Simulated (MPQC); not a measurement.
# SnS (SMILES [S][Sn]): HF/3-21G

What is the vertical singlet–triplet gap of SnS at HF/3-21G? 

Program for the calculation: MPQC 2.3.1.

6 further runs of the same task are left out: 1 that didn't finish, 5 set aside as unsound or not needed.

### 1 Starting point

SnS has 2 atoms, charge 0, and is taken as a singlet. As SMILES, `[S][Sn]`. The bond length is the measured one.

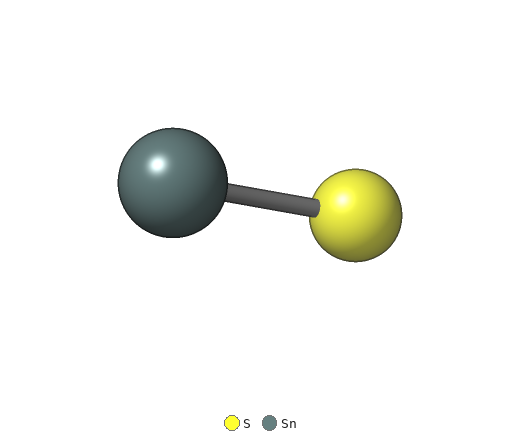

The structure, seen from a chosen angle (sulfur yellow, tin teal).

### 2 Energy and gradient at HF/3-21G

run.in reads:

```
% emacs should use -*- KeyVal -*- mode
molecule<Molecule>: (
    symmetry = c1
    unit = angstrom
    { atoms geometry } = {
        S  [ 0.000000       0.000000       0.000000 ]
        Sn [ 0.000000       0.000000       2.209026 ]
    }
)
basis<GaussianBasisSet>: (
    name = "3-21G"
    molecule = $:molecule
    basisdir = "."
    puream = yes
)
mpqc: (
    checkpoint = no
    savestate = no
    restart = no
    do_energy = yes
    do_gradient = yes
    optimize = no
    mole<CLHF>: (
        molecule = $:molecule
        basis = $:basis
        total_charge = 0
        memory = 1000000000
        print_evals = yes
        maxiter = 60
    )
)
```

The basis set 3-21G is read from a file made from the Basis Set Exchange's data (not shown).

Started as:

```sh
$ mpqc run.in > run.out
```

Output (excerpt; [...] marks lines left out):

```text
MPQC: Massively Parallel Quantum Chemistry
[...]
  CLSCF::init: total charge = 0
[...]
  nbasis = 44
[...]
  iter     1 energy = -6386.7736328076 delta = 4.22805e-01
[...]
  LUMO is    34   A =  -0.001815
  total scf energy = -6391.8870755978
[...]
Value of the MolecularEnergy: -6391.8870755978
  Gradient of the MolecularEnergy:
      1    0.0000000000
      2   -0.0000000000
      3    0.0323482276
      4   -0.0000000000
      5    0.0000000000
      6   -0.0323482276
  Function Parameters:
    value_accuracy    = 8.416260e-09 (1.000000e-08) (computed)
    gradient_accuracy = 8.416260e-07 (1.000000e-06) (computed)
    hessian_accuracy  = 0.000000e+00 (1.000000e-04)
[...]
      symmetry = c1
[...]
```

Run time: 2.1 s. Hardware: 1 thread of Intel Xeon Platinum 8488C (Sapphire Rapids), shared host.

### 3 The triplet, same level

job.in reads:

```
% SSn
molecule<Molecule>: (
  symmetry = c1
  unit = angstrom
  { atoms geometry } = {
    S  [ 0.000000     0.000000     0.000000 ]
    Sn [ 0.000000     0.000000     2.209026 ]
  }
)
basis<GaussianBasisSet>: (
  name = "3-21G"
  molecule = $:molecule
  basisdir = "."
  puream = yes
)
mpqc: (
  checkpoint = no
  savestate = no
  restart = no
  do_energy = yes
  do_gradient = yes
  optimize = no
  mole<UHF>: (
    molecule = $:molecule
    basis = $:basis
    total_charge = 0
    multiplicity = 3
    memory = 1000000000
    print_evals = yes
    maxiter = 60
  )
)
```

The basis set 3-21G is read from a file made from the Basis Set Exchange's data (not shown).

Started as:

```sh
$ mpqc job.in > job.out
```

Output (excerpt; [...] marks lines left out):

```text
MPQC: Massively Parallel Quantum Chemistry
[...]
  USCF::init: total charge = 0
[...]
  iter     1 energy = -6385.5418316178 delta = 4.22860e-01
[...]
  <S^2>      = 2.022914
  total scf energy = -6391.8072075440
[...]
Value of the MolecularEnergy: -6391.8072075440
  Gradient of the MolecularEnergy:
      1   -0.0000000000
      2    0.0000000000
      3    0.0793171921
      4    0.0000000000
      5   -0.0000000000
      6   -0.0793171921
  Function Parameters:
    value_accuracy    = 5.352248e-09 (1.000000e-08) (computed)
    gradient_accuracy = 5.352248e-07 (1.000000e-06) (computed)
    hessian_accuracy  = 0.000000e+00 (1.000000e-04)
[...]
      symmetry = c1
[...]
      nbasis = 44
[...]
    nalpha = 34
    nbeta = 32
[...]
```

Wall time 2.6 s (1 thread of Intel Xeon Platinum 8488C (Sapphire Rapids), shared host).

### 4 Results

Level: HF/3-21G.

| quantity | value |
| --- | --- |
| singlet: total energy | -6391.88708 Eh |
| singlet: HOMO energy | -9.48 eV |
| singlet: LUMO energy | -0.05 eV |
| singlet: HOMO–LUMO gap | 9.43 eV |
| singlet: largest force on an atom | 1.663 eV/Å |
| triplet: total energy | -6391.80721 Eh |
| triplet: ⟨S²⟩ | 2.023 |
| triplet: largest force on an atom | 4.079 eV/Å |
| vertical energy of the triplet above the singlet | 2.173 eV |

In words: At this shape the triplet lies 2.17 eV (210 kJ/mol) above the singlet. The largest force (singlet) is 1.66 eV/Å: the shape isn't a stationary point for this species at this level. Relativity is left out (singlet) although the molecule holds a heavy atom. Relativity is left out (triplet) although the molecule holds a heavy atom.
